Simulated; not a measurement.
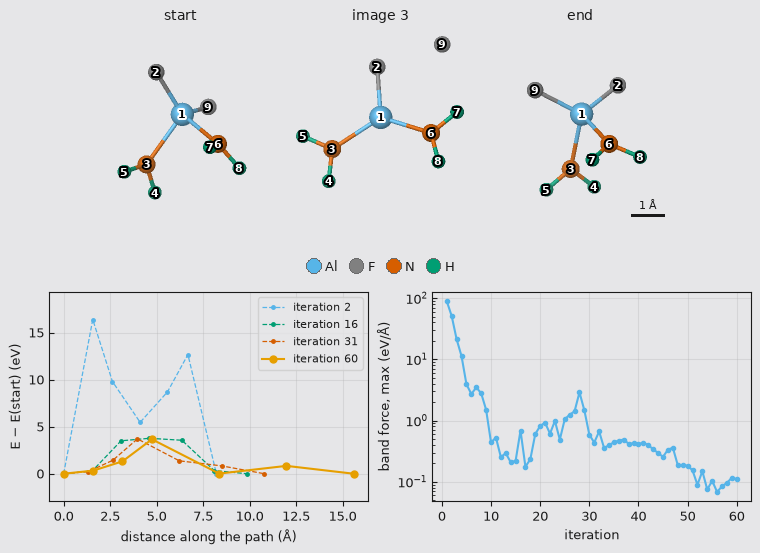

NEB run on AlN2H4F2 (multiplicity 2). Images are numbered from 0 (start) to 6 (end). The plot follows the band through its iterations. A ball-and-stick model, seen at a tilt.

All numbers below come from UKS B3LYP-D4/def2-SVP. Settings: 5 movable images; climbing image; force threshold 0.05 eV/Å; iteration limit 60; starting path through a guess of the saddle point.

### Judge this run.

The result isn't final. The band hadn't converged when the run stopped after 60 iterations. The largest component of the band force went from 89 to 0.11 eV/Å. The barrier read from it is provisional, though the highest image hardly moved in the last two iterations. The first iteration put the highest image at 28.11 eV. The two ends have the same energy, and the highest point, image 3, lies 3.66 eV above the start. The profile has 2 maxima (images 3, 5) with a dip at image 4 (+0.01 eV), which on an unconverged band is provisional.

Cost: the B3LYP-D4/def2-SVP path search behind this (9 atoms in its input) lasted 9.6 min of wall time on 4 threads of Arm Neoverse V1, with a peak memory of 0.28 GiB. The host was shared, so the time is rough. The program was a development build.
